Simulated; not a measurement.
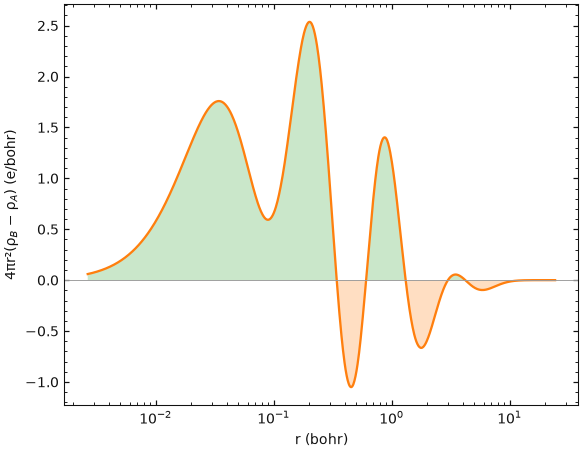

Two nuclei with the same 19 electrons, [Ar] 4s1 (high spin), were computed: Ca⁺; K. Theory: non-relativistic Kohn-Sham, exchange-only LDA, spin-polarised, spherical densities, point nucleus (computed with the in-house radial solver).

The plot shows the radial density of run B less that of run A; on the logarithmic r axis, areas aren't charges.

**Which run is A and which is B? Where does the charge move?**

A is K; B is Ca⁺. B holds 1.1 electrons more than A where the difference is positive (most at r = 0.20 bohr) and 1.1 electrons fewer where it is negative (most at r = 0.45 bohr), with no net change. The larger nuclear charge draws every shell in.

Of two timed runs behind this, the shorter needed 3 s of wall time and the longer 5.4 s, on one thread (processor not recorded).
